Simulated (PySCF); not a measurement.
## C2H6S: NMR shielding calculation

System: C2H6S (dimethyl sulfide), SMILES CSC.
Method: GIAO BP86/6-31G* NMR shielding, non-relativistic, gas phase (PySCF 2.14.0).

Some settings of this run were made unusual or wrong on purpose. The geometry comes from this level: GFN2-xTB. Figures and captions count atoms from 1; the log counts them from 0 in places.

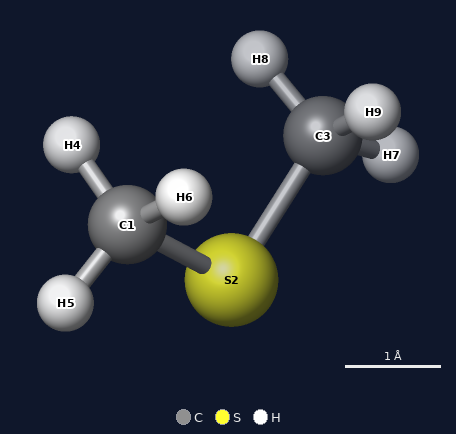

The structure as given in the input (ball-and-stick view, seen at a tilt; atoms are numbered from 1 in the order of the input).

### Input file
```
{"job": {"kind": "nmr", "xc": "BP86", "basis": "6-31G*", "pop": false, "grid": 0, "scf": {"max_cycle": 67}}, "charge": 0, "multiplicity": 1}
C     -1.369916    -0.100147    -0.037185
S      0.082307    -1.119951    -0.416167
C      1.374640     0.075975     0.022647
H     -1.361496     0.788570    -0.662302
H     -2.245653    -0.701033    -0.257448
H     -1.359027     0.171669     1.014917
H      2.328233    -0.405109    -0.164708
H      1.276279     0.961504    -0.599435
H      1.288194     0.334516     1.074502
```

The first line tells a small driver script what to run in PySCF; the rest is the geometry in Å.

Machine: 1 CPU thread, shared host.

Launched with:
```bash
OMP_NUM_THREADS=1 python <driver script> task.json out
```

### The program's output
```
final grid: 7520 points
cycle   1  E = -478.0309025680  dE =  1.879e-02  |g| = 3.904e-01  |ddm| = 2.665e+00
cycle   2  E = -477.9927880649  dE =  3.811e-02  |g| = 5.471e-01  |ddm| = 9.734e-01
cycle   3  E = -478.0737538629  dE = -8.097e-02  |g| = 6.117e-02  |ddm| = 5.394e-01
cycle   4  E = -478.0749171086  dE = -1.163e-03  |g| = 1.466e-02  |ddm| = 1.219e-01
cycle   5  E = -478.0749810916  dE = -6.398e-05  |g| = 4.011e-03  |ddm| = 2.525e-02
cycle   6  E = -478.0749857979  dE = -4.706e-06  |g| = 4.658e-04  |ddm| = 5.170e-03
cycle   7  E = -478.0749859122  dE = -1.143e-07  |g| = 6.836e-05  |ddm| = 6.946e-04
cycle   8  E = -478.0749859134  dE = -1.225e-09  |g| = 1.269e-05  |ddm| = 8.142e-05
cycle   9  E = -478.0749859134  dE = -3.160e-11  |g| = 8.162e-06  |ddm| = 2.157e-05
converged SCF energy = -478.0749859134

GIAO shielding tensors (ppm)
atom      isotropic    diamagn.    paramagn.     s11        s22        s33       span
  0 C      170.692     251.286     -80.595    156.356    164.132    191.587     35.231
  1 S      592.467    1054.811    -462.344    469.078    533.525    774.797    305.719
  2 C      170.535     251.222     -80.686    156.084    164.034    191.488     35.404
  3 H       30.307      30.508      -0.201     25.552     28.433     36.936     11.384
  4 H       30.473      29.593       0.880     25.964     27.550     37.904     11.940
  5 H       30.310      30.515      -0.204     25.568     28.419     36.944     11.375
  6 H       30.489      29.609       0.880     25.983     27.567     37.918     11.935
  7 H       30.313      30.503      -0.190     25.579     28.428     36.933     11.354
  8 H       30.296      30.497      -0.200     25.540     28.417     36.933     11.393
```

### What the run reported

```csv
quantity,value
outcome,converged
total energy,−478.074986 hartree
HOMO,−4.93 eV
LUMO,0.40 eV
dipole moment,1.79 D
"isotropic shielding, C",170.5 to 170.7 ppm
"isotropic shielding, S",592.5 ppm
"isotropic shielding, H",30.3 to 30.5 ppm
wall time,2.9 s
peak memory,0.25 GiB
```

### What went wrong

Some settings of this run were drawn to be unusual or wrong; see grid = 0. It converged; results that depend on the unusual settings are not reference values.

Hardware: one thread of Arm Neoverse V2. The machine was shared with other jobs.
